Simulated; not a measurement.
## Run report: SiC₁₈, nudged elastic band (part 3 of 3)

SiC₁₈ (slab, 19 atoms in the cell); DFT PBE, scalar-relativistic, plane waves, PAW, spin-polarised; cutoff 420 eV, 2×2×1 k-mesh, Fermi–Dirac smearing of 0.02 eV, collinear spins. One setting was made poor on purpose. It belongs to a series of runs on one base structure; here: band between the two ends.

Geometry of the input (Å; fractional positions):
```
7.3980  0.0000  0.0000
-3.6990  6.4069  0.0000
0.0000  0.0000  11.0000
C  0.0052  0.0018  0.0866
C  0.2268  0.1117  0.0860
C  0.0041  0.3347  0.0859
C  0.2257  0.4447  0.0866
C  0.0050  0.6677  0.0909
C  0.2258  0.7787  0.0909
C  0.3377  0.0009  0.0893
C  0.5600  0.1128  0.0899
C  0.3369  0.3333  0.0861
C  0.5580  0.4426  0.0912
C  0.3351  0.6658  0.0923
C  0.5591  0.7798  0.0960
C  0.6729  0.0038  0.0913
C  0.8940  0.1132  0.0861
C  0.6708  0.3337  0.0899
C  0.8931  0.4455  0.0893
C  0.6717  0.6666  0.0960
C  0.8957  0.7806  0.0923
Si 0.6159  0.7238  0.2790
```

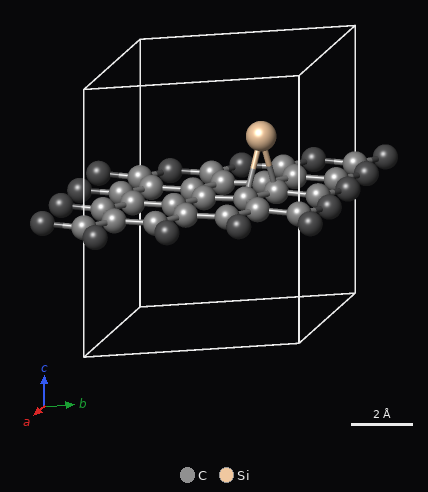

*The structure as given in the input (ball-and-stick view of the cell of the calculation, with the vacuum cut short, seen slightly off an axis; neighbours outside the cell are drawn fainter). An atom can appear more than once, as a periodic image.*

**Output, continued**
```
NEB image 1
preconditioner: auto → Resta (q_TF=auto, 1.979 Å⁻¹)  ε∞=2.1  [insulator: Δε(μ)=0.134 eV  Ē_g=13.630 eV  σ=0.020 eV  W_gap=0.93  n_scr=72 (ndim 8)  ℏωp=14.2 eV  f_vac=0.604  D(μ)=0.85/eV (n_scr^D=0)  ε∞_Penn≈2.1  vacuum switching on, ρ_ref=1.3e-2 e/Å³]
spin=Collinear: Resta preconditioning applied to the charge; magnetization (m = ρ↑ − ρ↓) channel mixes plain (no charge-response kernel on spin).
NEB image 2
preconditioner: auto → Resta (q_TF=auto, 1.979 Å⁻¹)  ε∞=2.1  [insulator: Δε(μ)=0.118 eV  Ē_g=13.627 eV  σ=0.020 eV  W_gap=0.90  n_scr=72 (ndim 8)  ℏωp=14.2 eV  f_vac=0.603  D(μ)=1.20/eV (n_scr^D=2)  ε∞_Penn≈2.1  vacuum switching on, ρ_ref=1.3e-2 e/Å³]
spin=Collinear: Resta preconditioning applied to the charge; magnetization (m = ρ↑ − ρ↓) channel mixes plain (no charge-response kernel on spin).
NEB image 3
preconditioner: auto → Resta (q_TF=auto, 1.979 Å⁻¹)  ε∞=2.1  [insulator: Δε(μ)=0.120 eV  Ē_g=13.627 eV  σ=0.020 eV  W_gap=0.91  n_scr=72 (ndim 8)  ℏωp=14.2 eV  f_vac=0.603  D(μ)=1.14/eV (n_scr^D=2)  ε∞_Penn≈2.1  vacuum switching on, ρ_ref=1.3e-2 e/Å³]
spin=Collinear: Resta preconditioning applied to the charge; magnetization (m = ρ↑ − ρ↓) channel mixes plain (no charge-response kernel on spin).
NEB image 4
preconditioner: auto → Resta (q_TF=auto, 1.979 Å⁻¹)  ε∞=2.1  [insulator: Δε(μ)=0.137 eV  Ē_g=13.630 eV  σ=0.020 eV  W_gap=0.94  n_scr=72 (ndim 8)  ℏωp=14.2 eV  f_vac=0.604  D(μ)=0.79/eV (n_scr^D=0)  ε∞_Penn≈2.1  vacuum switching on, ρ_ref=1.3e-2 e/Å³]
spin=Collinear: Resta preconditioning applied to the charge; magnetization (m = ρ↑ − ρ↓) channel mixes plain (no charge-response kernel on spin).
NEB image 2
NSCF: frozen V_eff on 4 k-points
NEB image 3
NSCF: frozen V_eff on 4 k-points
NEB image 4
NSCF: frozen V_eff on 4 k-points
NEB image 1
NSCF: frozen V_eff on 4 k-points
the band table was solved once a step of the walk had ended and its energy, with any forces and stress, was formed, with the checks that follow a solve (2336 applications of the Hamiltonian). They found nothing against the state; the energy, forces and stress were not computed again (output.eigenvalues in the input reference)
NEB iter   6: max|band force component| = 1.985e-2 eV/Å  barrier→ = 0.0340 eV  barrier← = 0.0340 eV  Δτ_max = 0.0000 Å  (34 SCF iters)
  M     (μB):  +1.0000  +1.0000  +1.0000  +1.0000  +1.0000  +1.0000
  M_abs (μB):   1.1333   1.1534   1.1538   1.1540   1.1532   1.1334
Magnetization: 1.0000 μB (38.5000 up, 37.5000 down)
Absolute magnetization: 1.1534 μB (∫|ρ↑−ρ↓|, with the PAW one-centre terms)
Spin contamination: 0.0320 ħ² per cell (⟨S²⟩ above its minimum at these occupations)
Per-site moments (μB) at R_I (Å): [(0.02034909586947359, 0.5840160102996143), (-0.003579693484548236, 0.5840160102996143), (-0.002244415810825631, 0.5847362090110282), (0.002240711966773397, 0.5846155807783143), (0.007812849276330731, 0.5840544816741992), (-0.005744290880014092, 0.5840544816741992), (0.01475685339800652, 0.5866003200077367), (-0.003070100523071747, 0.5851537427134588), (0.011588551781703541, 0.5840865823676462), (-0.003906936915969531, 0.5840865823676462), (0.004163081694419221, 0.5846155807783143), (-0.0028912036112929717, 0.5922452583786558), (0.009509675730294658, 0.5851348184578112), (0.01114826436275953, 0.5847362090110282), (0.011065840798741847, 0.58470329232816), (0.0014875659658513624, 0.5857270107783207), (0.0011168208927799066, 0.5909401912195132), (-0.007652698298752666, 0.5904743432546252), (0.18580892821003223, 0.8567747287465743)]
Free energy (F): -5148.716432 eV
Harris-Foulkes:  -5148.716432 eV  (|F-HF|=2.91e-11)
Internal energy: -5148.714853 eV  (E = F + TS)
E sigma→0 (E₀):  -5148.715643 eV
Entropy (-TS):   -0.001578 eV (-0.083 meV/atom)
Fermi energy:    0.045008 eV
--- Per-component energies (eV) ---
  E_band       = -704.419038
  E_kinetic    = 1678.143304
  E_local      = -15163.593179  (includes V_loc(G=0)·N_el)
  E_nonlocal   = 517.800787
  E_hartree    = 6751.358536
  E_xc         = -918.486376
  E_vxc        = -1115.266518  (∫ρ·V_xc dr)
  E_paw        = -2300.141702  (= ΣΔE_a)
  E_vpaw       = -124.220556  (= ΣTr[D̂ρ^β])
  E_aug_tail   = 0.000143  (compensation charges beyond the density's cutoff)
  E_ewald      = 4286.203633
  E_smearing   = -0.001578  (= −TS)
  E_closure    = -0.000000  (closes the sum)
  Σ components = -5148.716432   (vs F -5148.716432, Δ=0.00e0)
--- Forces (eV/Å), atoms counted from 1 ---
  atom   1  C      0.00340026    -0.00079483    -0.00251985
  atom   2  C      0.00647429    -0.00205151    -0.00581578
  atom   3  C      0.00594046    -0.00421771    -0.00014423
  atom   4  C     -0.00059464    -0.00212428    -0.00285329
[...]
  atom   5  C      0.00004298     0.00316540    -0.00251649
  atom   6  C      0.00111656    -0.00420424    -0.00016797
  atom   7  C      0.00797199     0.00349323     0.00247752
  atom   8  C      0.00390103     0.00469364    -0.00046419
  atom   9  C      0.00994645     0.00382550    -0.00117531
  atom  10  C      0.01245000    -0.00815339    -0.00339805
  atom  11  C      0.01067868     0.00575954     0.00339166
  atom  12  C      0.00473891    -0.00344612    -0.00453108
  atom  13  C      0.00810475    -0.00675975     0.00972891
  atom  14  C      0.00521281     0.00697586    -0.00107899
  atom  15  C     -0.00251546     0.00077799     0.00366315
  atom  16  C      0.00706240     0.00386822     0.00101914
  atom  17  C      0.00139546     0.00589219     0.02013725
  atom  18  C      0.00960811    -0.00427290    -0.01206269
  atom  19  Si    -0.09493531    -0.00242626    -0.00372385
  max |Σ_I F_I| component: 3.42e-5 eV/Å
--- Band table (eV; the first three rows and the last of 8) ---
  k-point 0 ↑: bands = ["-20.0237", "-17.8319", "-17.4053", "-17.3660", "-17.2761", "-17.2267", "-17.1900", "-13.1803", "-13.0358", "-12.9893", "-12.9597", "-11.0406", "-10.9561", "-10.2640", "-10.1161", "-10.0828", "-9.9946", "-9.9902", "-9.9404", "-9.0906", "-6.9330", "-6.2625", "-6.2379", "-6.2034", "-6.1138", "-6.1043", "-6.0990", "-5.5399", "-5.2966", "-5.0016", "-4.9163", "-4.8670", "-4.3773", "-3.4288", "-3.3918", "-1.1689", "-1.0181", "-0.6452", "-0.3819", "0.2227", "0.9861", "2.5805", "2.8874", "3.7126", "4.1291", "4.2193", "4.3604", "4.5621", "4.5806", "4.6170", "5.3576", "5.5584", "5.6354", "6.1917", "6.3987", "6.7548", "6.7967", "6.9122"]
  k-point 1 ↑: bands = ["-19.5427", "-19.1795", "-18.0671", "-17.9575", "-15.7437", "-15.5114", "-15.4786", "-15.4254", "-14.6999", "-13.6443", "-11.9526", "-11.9149", "-11.7357", "-11.7309", "-9.2708", "-8.5589", "-8.4843", "-8.3741", "-8.3516", "-8.1700", "-8.1217", "-7.2234", "-6.8137", "-6.8083", "-6.7888", "-6.2651", "-5.9679", "-5.8244", "-5.6115", "-4.9189", "-4.6107", "-4.4966", "-3.5421", "-3.4583", "-3.2107", "-3.0159", "-2.7276", "-0.4620", "0.1664", "1.3604", "1.6583", "2.0846", "2.1870", "2.2377", "3.0089", "3.8267", "3.8909", "4.8494", "4.8802", "5.5753", "5.6401", "5.7545", "5.8090", "5.8594", "6.3759", "6.6024", "6.7304", "6.7961"]
  k-point 2 ↑: bands = ["-19.5389", "-19.1832", "-18.0727", "-17.9567", "-15.7171", "-15.5299", "-15.4824", "-15.4212", "-14.6770", "-13.6748", "-11.9973", "-11.8807", "-11.7562", "-11.7266", "-9.1888", "-8.5761", "-8.4866", "-8.3840", "-8.3519", "-8.1340", "-8.1261", "-7.2502", "-6.8512", "-6.8114", "-6.7937", "-6.2999", "-5.9371", "-5.7922", "-5.6403", "-4.8756", "-4.6065", "-4.4869", "-3.6354", "-3.4364", "-3.1831", "-3.0098", "-2.7260", "-0.3081", "-0.0211", "1.2082", "1.8187", "2.0559", "2.1847", "2.2268", "3.0262", "3.8172", "3.9488", "4.8419", "4.9043", "5.4949", "5.6977", "5.7630", "5.8071", "5.8654", "6.3308", "6.4429", "6.7482", "6.8911"]
  k-point 3 ↓: bands = ["-19.5115", "-19.1787", "-18.0513", "-17.9388", "-15.6801", "-15.5223", "-15.4845", "-15.3973", "-14.6558", "-13.6675", "-11.9514", "-11.8724", "-11.7627", "-11.7161", "-8.9331", "-8.5320", "-8.4664", "-8.3624", "-8.3484", "-8.1428", "-8.1281", "-7.2237", "-6.8416", "-6.8073", "-6.7693", "-6.2042", "-5.8270", "-5.7363", "-5.6379", "-4.6096", "-4.5410", "-4.4937", "-3.6141", "-3.2977", "-3.1262", "-2.9326", "-2.7030", "0.4250", "0.6309", "1.0768", "1.9776", "2.1637", "2.2845", "2.4636", "3.2456", "3.9422", "4.1068", "4.9875", "5.0657", "5.6393", "5.8072", "5.8454", "5.9164", "5.9900", "6.5061", "6.6039", "6.9131", "6.9738"]
this run last wrote the band of iteration 6 to [file]
--- NEB band (6 images, 6 band iterations, 323 SCF iterations) ---
  forward barrier  = 0.033983 eV
  backward barrier = 0.033983 eV
  lagrangian_above_aufbau_ev (what the smearing adds, to first order; not taken off the barriers): saddle image -0.000360 eV, end points -0.004489 and -0.004489 eV
  energies are F+E_penalty+E_count in eV, relative to image 0
  image     s (Å)  Δ vs image 0  max|band force component| (eV/Å)     M (μB)  M_abs (μB)
      0    0.0000      0.000000                                 —    +1.0000      1.1333
  *   1    0.4947      0.033983                          1.899e-2    +1.0000      1.1534
      2    0.9894      0.012014                          1.113e-2    +1.0000      1.1538
      3    1.4842      0.012332                          1.337e-2    +1.0000      1.1540
      4    1.9789      0.033580                          1.985e-2    +1.0000      1.1532
      5    2.4736      0.000000                                 —    +1.0000      1.1334
  highest-image geometry (image 1):
  cell:  # Å, volume = 521.3771 Å³
    - [7.398, 0.0, 0.0]
    - [-3.699, 6.406856, 0.0]
    - [0.0, 0.0, 11.0]
  atoms:
    - { symbol: C, position: [0.005239132504841544, 0.0028008136465178424, 0.08841374058903914] }
    - { symbol: C, position: [0.22620210174183997, 0.11129079915432896, 0.08742457920586766] }
    - { symbol: C, position: [0.00427158056082097, 0.3347819431087473, 0.08565470732411129] }
    - { symbol: C, position: [0.2261267960103982, 0.4449902553222553, 0.08809413940988212] }
    - { symbol: C, position: [0.004903706338691249, 0.6665984512301207, 0.09330091501444253] }
    - { symbol: C, position: [0.2258967128933, 0.7777476441565283, 0.09380966108175022] }
    - { symbol: C, position: [0.3375186354439764, 0.0004174312457474194, 0.09096038216556712] }
    - { symbol: C, position: [0.5594506245708251, 0.11157838793660868, 0.08893597740905222] }
    - { symbol: C, position: [0.336564529465494, 0.33290340164792176, 0.0858079250141778] }
    - { symbol: C, position: [0.5575469455411324, 0.44113531392667393, 0.08705366172970752] }
    - { symbol: C, position: [0.33552791018879685, 0.6659035646067815, 0.09470806576294206] }
    - { symbol: C, position: [0.5595249075900157, 0.7792918615199034, 0.09845825798980797] }
    - { symbol: C, position: [0.6727055155925531, 0.0033385564333817414, 0.09070063444202109] }
    - { symbol: C, position: [0.8939005813825255, 0.11353025110847652, 0.08509562171044374] }
    - { symbol: C, position: [0.6705831884038692, 0.3329498895379001, 0.08648923986673544] }
    - { symbol: C, position: [0.8929089502020492, 0.44513696760965155, 0.08835743544515293] }
    - { symbol: C, position: [0.6700553629393555, 0.6646232335688547, 0.09117125252718024] }
    - { symbol: C, position: [0.8945255071936213, 0.7797241751383995, 0.09565846632066363] }
    - { symbol: Si, position: [0.6866440554358939, 0.7330301491012002, 0.2753600469914549] }
```

**The last band as extended XYZ (Å, eV, eV/Å)**
```
19
Lattice="7.3980 0.0000 0.0000 -3.6990 6.4069 0.0000 0.0000 0.0000 11.0000" Properties=species:S:1:pos:R:3:forces:R:3 image=0 energy=-5148.75042
C     0.0318    0.0116    0.9524   -0.0037  -0.0048  -0.0018
C     1.2645    0.7159    0.9456    0.0011   0.0026  -0.0036
C    -1.2081    2.1445    0.9452    0.0016  -0.0043  -0.0017
C     0.0247    2.8489    0.9521   -0.0012   0.0029  -0.0004
C    -2.4332    4.2781    1.0003   -0.0024  -0.0023  -0.0010
C    -1.2096    4.9888    1.0001    0.0026   0.0067  -0.0025
C     2.4952    0.0057    0.9821   -0.0025  -0.0038   0.0028
C     3.7255    0.7225    0.9887   -0.0020   0.0030   0.0003
C     1.2594    2.1355    0.9469   -0.0019  -0.0015   0.0013
C     2.4905    2.8359    1.0037   -0.0090  -0.0040   0.0039
C     0.0160    4.2657    1.0149   -0.0054  -0.0053  -0.0034
C     1.2515    4.9960    1.0558    0.0008   0.0044   0.0023
C     4.9640    0.0245    1.0041    0.0036  -0.0092   0.0023
C     6.1952    0.7250    0.9468    0.0028   0.0002   0.0026
C     3.7287    2.1377    0.9885    0.0068  -0.0019   0.0009
C     4.9593    2.8545    0.9820   -0.0030   0.0042   0.0014
C     2.5036    4.2708    1.0559    0.0032   0.0100   0.0026
C     3.7391    5.0014    1.0156    0.0091   0.0054  -0.0053
Si    1.8792    4.6374    3.0692   -0.0006  -0.0024  -0.0009
19
Lattice="7.3980 0.0000 0.0000 -3.6990 6.4069 0.0000 0.0000 0.0000 11.0000" Properties=species:S:1:pos:R:3:forces:R:3 image=1 energy=-5148.71643
C     0.0284    0.0179    0.9726    0.0034  -0.0008  -0.0025
C     1.2618    0.7130    0.9617    0.0065  -0.0021  -0.0058
C    -1.2068    2.1449    0.9422    0.0059  -0.0042  -0.0001
C     0.0269    2.8510    0.9690   -0.0006  -0.0021  -0.0029
C    -2.4295    4.2708    1.0263    0.0000   0.0032  -0.0025
C    -1.2057    4.9829    1.0319    0.0011  -0.0042  -0.0002
C     2.4954    0.0027    1.0006    0.0080   0.0035   0.0025
C     3.7261    0.7149    0.9783    0.0039   0.0047  -0.0005
C     1.2585    2.1329    0.9439    0.0099   0.0038  -0.0012
C     2.4930    2.8263    0.9576    0.0124  -0.0082  -0.0034
C     0.0191    4.2663    1.0418    0.0107   0.0058   0.0034
C     1.2568    4.9928    1.0830    0.0047  -0.0034  -0.0045
C     4.9643    0.0214    0.9977    0.0081  -0.0068   0.0097
C     6.1931    0.7274    0.9361    0.0052   0.0070  -0.0011
C     3.7294    2.1332    0.9514   -0.0025   0.0008   0.0037
C     4.9592    2.8519    0.9719    0.0071   0.0039   0.0010
C     2.4986    4.2581    1.0029    0.0014   0.0059   0.0201
C     3.7335    4.9956    1.0522    0.0096  -0.0043  -0.0121
Si    2.3683    4.6964    3.0290   -0.0949  -0.0024  -0.0037
19
Lattice="7.3980 0.0000 0.0000 -3.6990 6.4069 0.0000 0.0000 0.0000 11.0000" Properties=species:S:1:pos:R:3:forces:R:3 image=2 energy=-5148.73840
C     0.0243    0.0233    0.9999   -0.0124  -0.0029   0.0099
C     1.2625    0.7188    0.9816    0.0000   0.0016   0.0020
C    -1.2017    2.1447    0.9428    0.0000  -0.0004   0.0004
C     0.0294    2.8533    0.9754   -0.0077  -0.0011   0.0038
C    -2.4272    4.2655    1.0325   -0.0059  -0.0025   0.0029
C    -1.2017    4.9859    1.0202   -0.0030  -0.0024  -0.0034
C     2.4933    0.0041    0.9924   -0.0026   0.0036   0.0012
C     3.7255    0.7142    0.9533   -0.0072  -0.0035  -0.0060
C     1.2597    2.1352    0.9659   -0.0042   0.0005   0.0025
C     2.4965    2.8303    0.9760   -0.0026  -0.0046   0.0031
C     0.0216    4.2744    1.0151    0.0006   0.0064  -0.0054
C     1.2521    4.9989    1.0325   -0.0065   0.0050  -0.0090
C     4.9586    0.0147    0.9617   -0.0044  -0.0080  -0.0058
C     6.1925    0.7264    0.9389   -0.0027  -0.0007  -0.0001
C     3.7294    2.1340    0.9438   -0.0062   0.0038  -0.0011
C     4.9628    2.8502    0.9622   -0.0043   0.0054  -0.0050
C     2.4864    4.2639    1.0278   -0.0005   0.0069   0.0151
C     3.7345    4.9944    1.0746   -0.0029  -0.0018  -0.0024
Si    2.8651    4.6682    3.0535    0.0727  -0.0051  -0.0027
19
Lattice="7.3980 0.0000 0.0000 -3.6990 6.4069 0.0000 0.0000 0.0000 11.0000" Properties=species:S:1:pos:R:3:forces:R:3 image=3 energy=-5148.73808
C     0.0258    0.0305    0.9755    0.0030   0.0046   0.0033
C     1.2625    0.7255    0.9655    0.0043  -0.0006   0.0025
C    -1.2032    2.1465    0.9535    0.0077   0.0036  -0.0061
C     0.0290    2.8566    0.9925    0.0023  -0.0035   0.0013
C    -2.4289    4.2687    1.0330    0.0074  -0.0049  -0.0099
C    -1.1983    4.9932    1.0154   -0.0018  -0.0072  -0.0056
C     2.4929    0.0074    0.9753    0.0080   0.0012   0.0040
C     3.7240    0.7160    0.9428    0.0000   0.0003   0.0004
C     1.2598    2.1419    0.9814   -0.0003  -0.0018   0.0021
C     2.4980    2.8374    0.9997    0.0130   0.0038   0.0107
C     0.0250    4.2817    1.0205    0.0029   0.0022  -0.0034
C     1.2505    5.0020    1.0327    0.0063   0.0027   0.0033
C     4.9575    0.0105    0.9624    0.0045  -0.0055  -0.0056
C     6.1909    0.7268    0.9437    0.0058  -0.0040  -0.0011
C     3.7278    2.1343    0.9387    0.0026   0.0010   0.0000
C     4.9617    2.8459    0.9619    0.0041   0.0093  -0.0058
C     2.4868    4.2732    1.0749    0.0034   0.0019  -0.0031
C     3.7348    5.0039    1.0273   -0.0004  -0.0085   0.0171
Si    3.3601    4.5984    3.0532   -0.0728   0.0054  -0.0042
19
Lattice="7.3980 0.0000 0.0000 -3.6990 6.4069 0.0000 0.0000 0.0000 11.0000" Properties=species:S:1:pos:R:3:forces:R:3 image=4 energy=-5148.71684
C     0.0293    0.0344    0.9578   -0.0127   0.0083  -0.0034
C     1.2638    0.7279    0.9438   -0.0101  -0.0038  -0.0011
C    -1.2038    2.1458    0.9784   -0.0037  -0.0051  -0.0006
C     0.0268    2.8580    1.0005   -0.0080  -0.0035   0.0026
C    -2.4335    4.2748    1.0830   -0.0046   0.0040  -0.0048
C    -1.1958    5.0013    1.0417   -0.0109  -0.0061   0.0035
C     2.4954    0.0097    0.9689    0.0008   0.0023  -0.0029
C     3.7290    0.7158    0.9422   -0.0058   0.0045   0.0000
C     1.2605    2.1477    0.9615   -0.0066   0.0018  -0.0059
C     2.4938    2.8428    0.9723   -0.0033   0.0009  -0.0023
C     0.0290    4.2846    1.0318   -0.0010   0.0040  -0.0001
C     1.2528    4.9967    1.0263    0.0003  -0.0034  -0.0027
C     4.9611    0.0088    0.9721   -0.0072  -0.0039   0.0009
C     6.1909    0.7275    0.9516    0.0029  -0.0006   0.0037
C     3.7271    2.1334    0.9360   -0.0053  -0.0075  -0.0012
C     4.9559    2.8393    0.9977   -0.0082   0.0068   0.0101
C     2.4878    4.2719    1.0521   -0.0101   0.0046  -0.0128
C     3.7226    5.0094    1.0032   -0.0014  -0.0067   0.0210
Si    3.8571    4.5706    3.0292    0.0948   0.0032  -0.0040
19
Lattice="7.3980 0.0000 0.0000 -3.6990 6.4069 0.0000 0.0000 0.0000 11.0000" Properties=species:S:1:pos:R:3:forces:R:3 image=5 energy=-5148.75042
C     0.0320    0.0245    1.0041    0.0036  -0.0092   0.0023
C     1.2632    0.7250    0.9468    0.0028   0.0002   0.0026
C    -1.2033    2.1377    0.9885    0.0068  -0.0019   0.0009
C     0.0273    2.8545    0.9820   -0.0029   0.0042   0.0014
C    -2.4284    4.2708    1.0559    0.0032   0.0100   0.0026
C    -1.1929    5.0014    1.0156    0.0092   0.0054  -0.0053
C     2.4978    0.0116    0.9524   -0.0037  -0.0048  -0.0018
C     3.7305    0.7159    0.9456    0.0011   0.0026  -0.0036
C     1.2579    2.1445    0.9452    0.0016  -0.0043  -0.0017
C     2.4907    2.8489    0.9521   -0.0013   0.0029  -0.0004
C     0.0328    4.2781    1.0003   -0.0024  -0.0023  -0.0010
C     1.2564    4.9888    1.0001    0.0025   0.0067  -0.0025
C     4.9612    0.0057    0.9821   -0.0025  -0.0038   0.0028
C     6.1915    0.7225    0.9887   -0.0020   0.0030   0.0003
C     3.7254    2.1355    0.9469   -0.0019  -0.0015   0.0013
C     4.9565    2.8359    1.0037   -0.0090  -0.0040   0.0039
C     2.4820    4.2657    1.0149   -0.0054  -0.0053  -0.0034
C     3.7175    4.9960    1.0558    0.0007   0.0045   0.0023
Si    4.3452    4.6374    3.0692   -0.0006  -0.0024  -0.0009
```

**Results in brief**

- outcome: converged
- highest image above the start: 0.034 eV
- highest image above the end: 0.034 eV
- electrons treated: 76
- hardware: 2 threads of AMD EPYC (Zen 5), 16 GiB of memory available, shared host
- wall time: 1.9 min (CPU time 3.7 min)
- peak memory: 1.7 GiB

A deliberately poor setting: no climbing. The k-point mesh may be coarse for a cell of this size, so the results may not be converged. Whether the highest image is a saddle point, and of what order, was not checked.
